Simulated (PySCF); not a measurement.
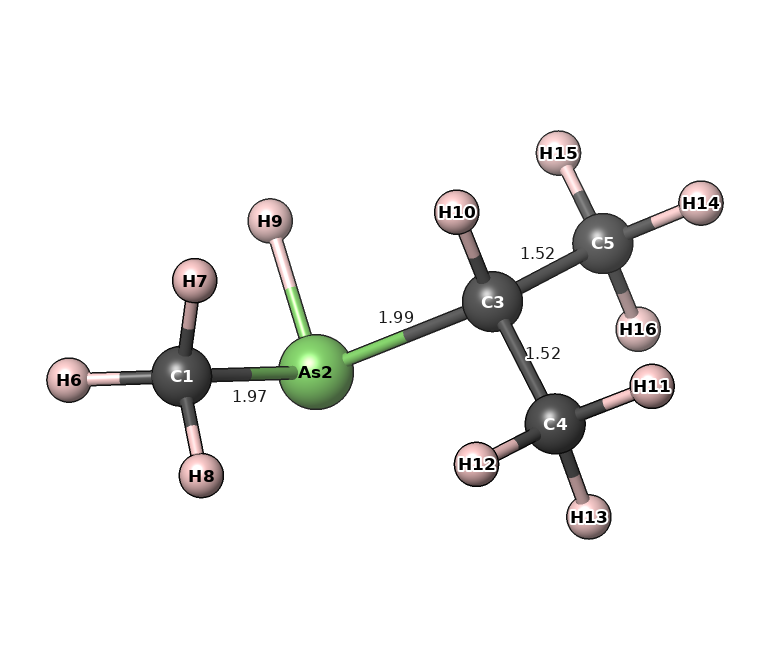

The numbers beside the sticks are distances in Å. Sticks don't show bond order. Computed geometry: PBE0-D3(BJ)/def2-SVP optimisation. No frequency run is at hand to confirm it as a minimum.

**Assign a bond order to each marked bond.**

C1–As2 single; As2–C3 single; C3–C4 single; C3–C5 single.

**Write the SMILES.**

C[AsH]C(C)C

The PBE0-D3(BJ)/def2-SVP geometry optimisation behind this (16 atoms in its input) needed 32 s on one thread (processor not recorded).
